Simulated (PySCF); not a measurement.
Spin–spin coupling calculation, with input and output: C$_{4}$H$_{9}$AsGe

- system: C$_{4}$H$_{9}$AsGe
- method: B97-2/pcSseg-0 indirect spin-spin coupling, non-relativistic, gas phase (PySCF 2.14.0)

The geometry comes from this level: GFN2-xTB. It belongs to a series of runs on one base structure; here: B97-2/pcSseg-0; conv 1e-08. Figures and captions count atoms from 1; the log counts them from 0 in places.

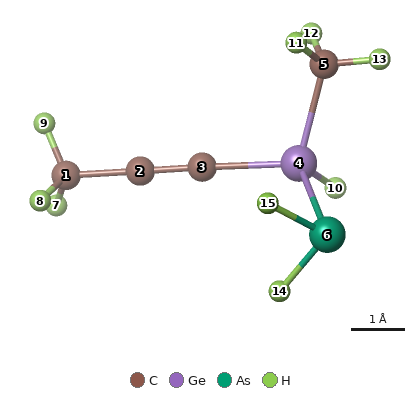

**Figure 1.** The structure (ball-and-stick view, seen at a tilt; atoms are numbered from 1 in the order of the input). Sticks mark near contacts. Bond lengths as drawn: As–Ge 2.41 Å, As–H 1.50 Å, C–C 1.21 to 1.45 Å, C–Ge 1.91 to 1.98 Å, C–H 1.09 Å and Ge–H 1.53 Å.

The input
```
{"job": {"kind": "j", "xc": "B97-2", "basis": "pcSseg-0", "scf": {"conv": 1e-08}}, "charge": 0, "multiplicity": 1}
C      3.170288     0.078054     0.664117
C      1.791321    -0.036000     0.237571
C      0.647559    -0.151937    -0.126970
Ge    -1.188882    -0.191907    -0.648283
C     -2.159829    -1.335049     0.649493
As    -2.141117     2.010601    -0.830836
H      3.837767    -0.170215    -0.160645
H      3.375289     1.098050     0.989371
H      3.364578    -0.603005     1.492405
H     -1.180812    -0.932999    -1.985640
H     -2.130587    -0.895467     1.644090
H     -1.718902    -2.325886     0.704459
H     -3.202150    -1.440006     0.356978
H     -0.886594     2.534351    -1.468017
H     -1.582340     2.369407     0.517544
```

The first line tells a small driver script what to run in PySCF; the rest is the geometry in Å.

Launch command:
```bash
OMP_NUM_THREADS=1 python <driver script> task.json out
```

The program's output
```
final grid: 119296 points
cycle   1  E = -4466.4393128919  dE = -1.966e+00  |g| = 4.046e-01  |ddm| = 4.180e+00
cycle   2  E = -4466.4290861630  dE =  1.023e-02  |g| = 4.372e-01  |ddm| = 1.114e+00
cycle   3  E = -4466.4758870809  dE = -4.680e-02  |g| = 1.449e-01  |ddm| = 5.671e-01
cycle   4  E = -4466.4808970611  dE = -5.010e-03  |g| = 4.402e-02  |ddm| = 2.030e-01
cycle   5  E = -4466.4813742585  dE = -4.772e-04  |g| = 1.018e-02  |ddm| = 5.361e-02
cycle   6  E = -4466.4814037074  dE = -2.945e-05  |g| = 1.110e-03  |ddm| = 1.525e-02
cycle   7  E = -4466.4814040343  dE = -3.269e-07  |g| = 2.349e-04  |ddm| = 2.377e-03
cycle   8  E = -4466.4814040603  dE = -2.598e-08  |g| = 3.877e-05  |ddm| = 6.474e-04
cycle   9  E = -4466.4814040607  dE = -4.220e-10  |g| = 1.248e-05  |ddm| = 1.056e-04
converged SCF energy = -4466.4814040607

Indirect spin-spin couplings (Hz)
  i      j    bonds     total        FC       PSO       DSO        SD
  0 C    1 C    1    123.351   124.793    -1.639     0.198         -
  0 C    2 C    2      6.653     7.121    -0.375    -0.093         -
  0 C    4 C    4     -0.683    -0.654     0.006    -0.035         -
  0 C    6 H    1    132.930   130.694     1.544     0.692         -
  0 C    7 H    1    132.688   130.439     1.554     0.696         -
  0 C    8 H    1    133.096   130.859     1.545     0.692         -
  0 C    9 H    4     -0.871    -0.719     0.046    -0.198         -
  0 C   12 H    5     -0.153     0.010     0.064    -0.227         -
  1 C    2 C    1    325.585   319.496     5.854     0.235         -
  1 C    4 C    3      3.976     4.085    -0.059    -0.050         -
  1 C    6 H    2    -16.237   -16.052    -0.072    -0.112         -
  1 C    7 H    2    -15.879   -15.697    -0.077    -0.105         -
  1 C    8 H    2    -16.158   -15.975    -0.070    -0.114         -
  1 C    9 H    3      5.646     5.761     0.206    -0.321         -
  1 C   10 H    4     -0.338    -0.271    -0.000    -0.066         -
  1 C   11 H    4     -0.326    -0.257    -0.002    -0.067         -
  1 C   12 H    4      0.813     1.058     0.119    -0.365         -
  2 C    4 C    2      4.275     4.340    -0.030    -0.035         -
  2 C    6 H    3      8.766     8.673     0.342    -0.249         -
  2 C    7 H    3      9.412     9.324     0.343    -0.254         -
  2 C    8 H    3      8.702     8.608     0.345    -0.251         -
  2 C    9 H    2      5.387     5.649     0.003    -0.265         -
  2 C   10 H    3      0.411     0.351     0.019     0.041         -
  2 C   11 H    3      0.500     0.391     0.029     0.080         -
  2 C   12 H    3      8.138     8.545     0.134    -0.541         -
  2 C   13 H    3      3.052     2.743    -0.026     0.335         -
  2 C   14 H    3      2.924     2.668    -0.028     0.284         -
  4 C    6 H    5      0.711     0.831     0.051    -0.171         -
  4 C    8 H    5      1.624     1.661     0.011    -0.048         -
  4 C    9 H    2      4.946     5.290     0.091    -0.435         -
  4 C   10 H    1    130.683   127.880     1.703     1.100         -
  4 C   11 H    1    135.558   132.841     1.644     1.073         -
  4 C   12 H    1    128.924   126.095     1.739     1.090         -
  4 C   13 H    3      5.026     5.623     0.091    -0.688         -
  4 C   14 H    3      0.398     0.395     0.012    -0.008         -
  6 H    7 H    2    -13.231   -11.926     1.267    -2.571         -
  6 H    8 H    2    -13.236   -11.923     1.268    -2.582         -
  6 H    9 H    5      1.748     1.985     0.060    -0.297         -
  6 H   10 H    6     -0.443    -0.057     0.197    -0.584         -
  6 H   11 H    6     -0.292    -0.045     0.115    -0.362         -
  6 H   12 H    6     -0.589     0.020     0.255    -0.864         -
  6 H   13 H    6      0.197    -0.043     0.005     0.235         -
  7 H    8 H    2    -13.264   -11.958     1.268    -2.574         -
  7 H   10 H    6     -0.188    -0.018     0.068    -0.238         -
  7 H   11 H    6     -0.379    -0.029     0.172    -0.523         -
  7 H   12 H    6     -0.628    -0.025     0.246    -0.849         -
  7 H   13 H    6      0.442    -0.051    -0.132     0.625         -
  7 H   14 H    6      0.429    -0.076    -0.145     0.651         -
  8 H    9 H    5     -0.224     0.373     0.203    -0.800         -
  8 H   12 H    6     -0.322     0.149     0.195    -0.666         -
  9 H   10 H    3      3.802     6.599     0.713    -3.510         -
  9 H   11 H    3      0.296     0.501     0.041    -0.246         -
  9 H   12 H    3     -0.172     0.235     0.107    -0.514         -
  9 H   13 H    3     -0.657    -0.110     0.053    -0.600         -
  9 H   14 H    3      3.829     7.254     0.564    -3.989         -
 10 H   11 H    2    -10.761   -10.274     1.037    -1.524         -
 10 H   12 H    2    -10.738   -10.329     1.049    -1.458         -
 10 H   13 H    4     -1.859    -0.219     0.315    -1.955         -
 10 H   14 H    4      1.044    -0.047    -0.293     1.384         -
 11 H   12 H    2    -10.728   -10.210     1.064    -1.581         -
 11 H   13 H    4     -1.083     0.650     0.434    -2.167         -
 11 H   14 H    4     -1.067    -0.251     0.322    -1.138         -
 12 H   13 H    4     -2.212    -0.181     0.401    -2.432         -
 12 H   14 H    4     -0.450     0.006     0.128    -0.584         -
 13 H   14 H    2    -12.846   -13.062    -0.020     0.236         -
```

Summary

| quantity | value |
| --- | --- |
| outcome | converged |
| total energy | −4466.481404 hartree |
| HOMO | −7.04 eV |
| LUMO | −0.07 eV |
| dipole moment | 1.83 D |
| hardware | 1 CPU thread, shared host |
| wall time | 7.8 s |
| peak memory | 0.77 GiB |

Notes

Settings chosen away from the usual ones: B97-2/pcSseg-0; conv 1e-08. Spin–orbit coupling is left out, which matters for the heavy atoms.

Hardware: one thread of AMD EPYC 9R45. The machine was shared with other jobs.
